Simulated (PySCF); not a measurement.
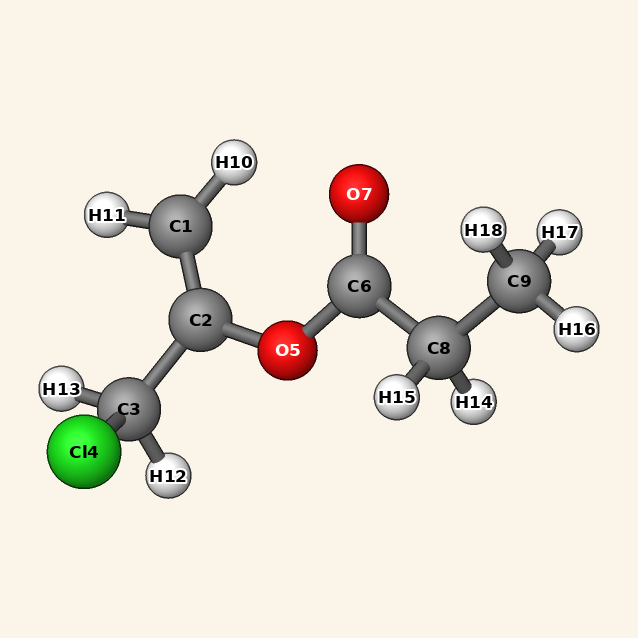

The computed structure is the end point of a PBE0-D3(BJ)/def2-SVP optimisation. No frequency run is at hand to confirm it as a minimum. Properties computed with GIAO PBE0/pcSseg-1 NMR shielding, non-relativistic, IEF-PCM acetone (PySCF 2.14.0). Principal shieldings σ11 ≤ σ22 ≤ σ33, span Ω = σ33 − σ11, skew κ = 3(σiso − σ22)/Ω.

Give the shielding tensors of the Cl atoms.

```
atom    σ11    σ22     σ33   σiso      Ω     κ
 Cl4  669.1  799.7  1093.6  854.1  424.6  0.38
```

Shieldings and span in ppm.

The PBE0/pcSseg-1 NMR shielding run behind this (18 atoms in its input) took 70 s (wall time) on one thread of Arm Neoverse N1, with a peak memory of 1 GiB. The host was shared, so the time is rough.
